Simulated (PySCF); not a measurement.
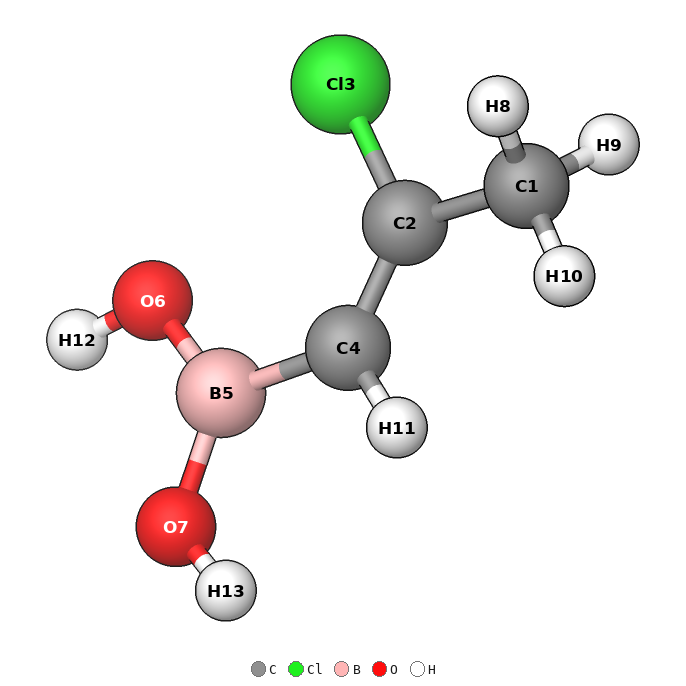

The geometry was computed by an optimisation with GFN2-xTB. No frequency run is at hand to confirm it as a minimum. Electric field gradients from the ground-state density, B3LYP/pcJ-1 (PySCF 2.14.0), non-relativistic apart from any core potentials.

Give the largest field-gradient component, the quadrupole coupling constant and the asymmetry for 35Cl at Cl3 (Q = −81.7 mb), 11B at B5 (Q = 40.59 mb), 17O at O6 (Q = −25.6 mb), 17O at O7 (Q = −25.6 mb), 2H at H8 (Q = 2.86 mb), 2H at H10 (Q = 2.86 mb).

| atom | V_zz (a.u.) | e²qQ/h (MHz) | η |
| --- | --- | --- | --- |
| Cl3 | 3.739 | −71.8 | 0.25 |
| B5 | 0.303 | 2.89 | 0.39 |
| O6 | 1.416 | −8.51 | 0.08 |
| O7 | 1.431 | −8.61 | 0.19 |
| H8 | 0.299 | 0.201 | 0.04 |
| H10 | 0.303 | 0.204 | 0.05 |

The geometry is semi-empirical. Around B such bond lengths and angles can be off by a tenth of an ångström or more and by several degrees, and values that hang on the shape move with them.

Timing: the B3LYP/pcJ-1 indirect spin-spin coupling run behind this (13 atoms in its input) took 1.9 min on one thread of Intel Xeon at 2.5 GHz, with a peak memory of 1 GiB. The host was shared with other jobs.
